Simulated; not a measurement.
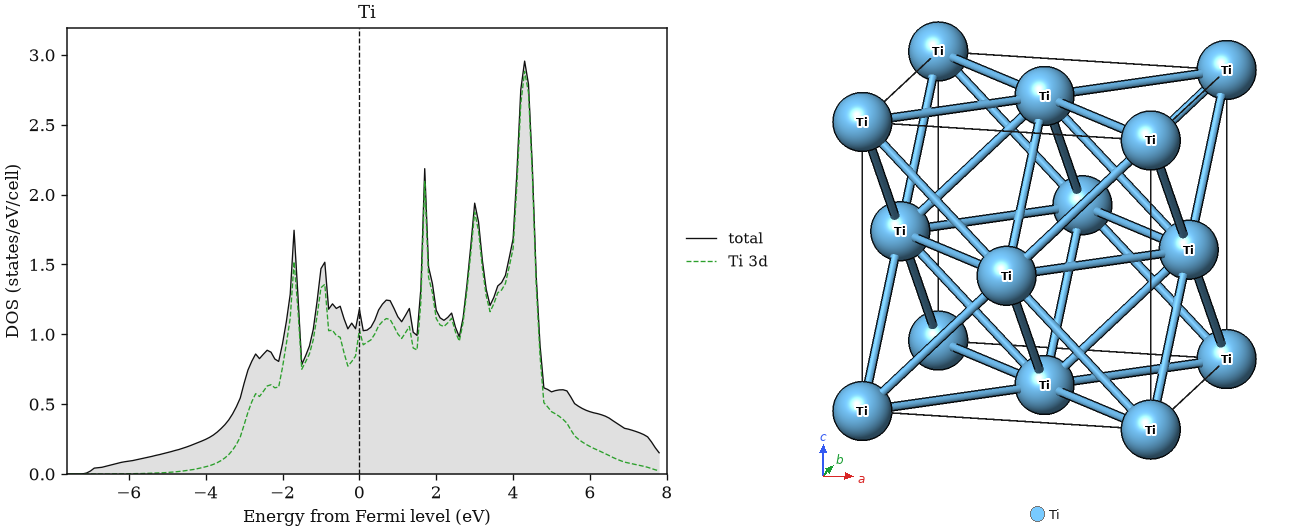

Density of states, beside the structure. Energies are counted from the Fermi level. The partial curves are projected on Löwdin-orthogonalised atomic shells.

System: Ti, space group Fm-3m (No. 225), 1 atom in the cell, fcc type.

```cif
data_structure
_symmetry_space_group_name_H-M 'Fm-3m'
_symmetry_Int_Tables_number 225
_cell_length_a 4.1100
_cell_length_b 4.1100
_cell_length_c 4.1100
_cell_angle_alpha 90.000
_cell_angle_beta 90.000
_cell_angle_gamma 90.000
_cell_volume 69.43
loop_
_atom_site_label
_atom_site_type_symbol
_atom_site_symmetry_multiplicity
_atom_site_Wyckoff_symbol
_atom_site_fract_x
_atom_site_fract_y
_atom_site_fract_z
_atom_site_occupancy
Ti1 Ti 4 a 0.00000 0.00000 0.00000 1
```

Level of theory: DFT HSE06, scalar-relativistic, plane waves, PAW, no spin polarisation, 10×10×10 k mesh, Gaussian smearing of 0.05 eV.

**What is the density of states at the Fermi level?**

It is a metal. The density of states at the Fermi level is about 1.1 per eV and cell (mean within 0.25 eV).

**Which states dominate at the Fermi level?**

By projected weight, the states within 0.3 eV of the Fermi level are Ti 3d almost alone.

**Where is the centre of the Ti 3d band?**

Over the range shown, the centre of the Ti 3d weight lies 1.7 eV above the Fermi level, and about 30 % of the shell is filled.

**Where is the tallest peak in the window, and which states make it?**

The tallest peak in the window is at 4.3 eV; by projected weight it is Ti 3d almost alone.

Timing: the HSE06 single point behind this needed 2.6 min (wall time) on 4 threads (processor not recorded). The program was a development build.
